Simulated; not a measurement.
# Neighbours in BeH₂, shell by shell

BeH₂ in the trigonal space group P3̄m1, with a = 2.310 Å and c = 4.102 Å. This is the relaxed structure, by PBEsol.

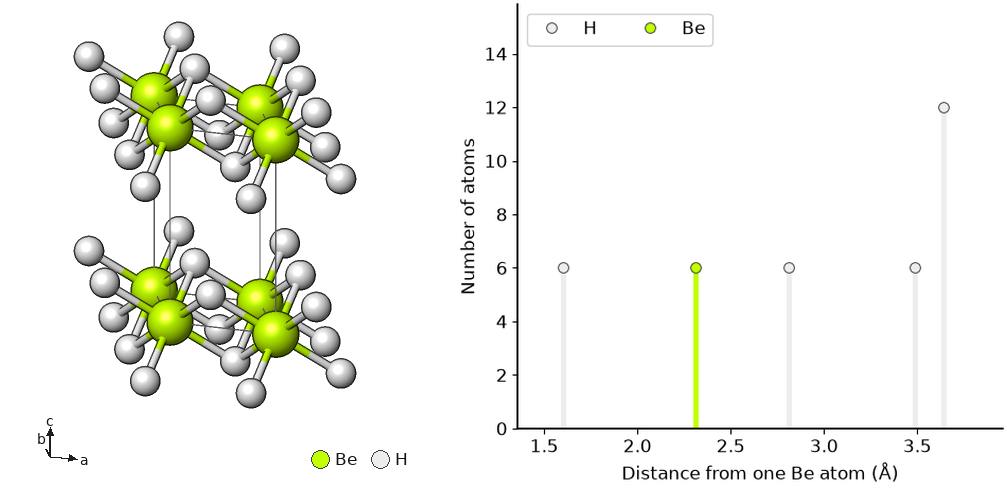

Counting outward from one Be, the atoms come in shells: 6 H at 1.60 Å, 6 Be at 2.31 Å, 6 H at 2.81 Å and 6 H at 3.49 Å. A pair distribution function has its peaks at these distances, each broadened by the atoms' motion. The nearest other Be atoms lie 2.31 Å away, 1.44 times as far as the first shell.

| distance (Å) | element | atoms |
| --- | --- | --- |
| 1.599 | H | 6 |
| 2.310 | Be | 6 |
| 2.810 | H | 6 |
| 3.485 | H | 6 |
| 3.637 | H | 12 |

This arrangement was built for the calculation; it isn't taken from a measured crystal.

The run (cell relaxation, PBEsol, BeH2, 3 atoms, k-mesh 12×12×6, cutoff 420 eV) took 1.9 s on 2 threads of Arm Neoverse V2, shared host.
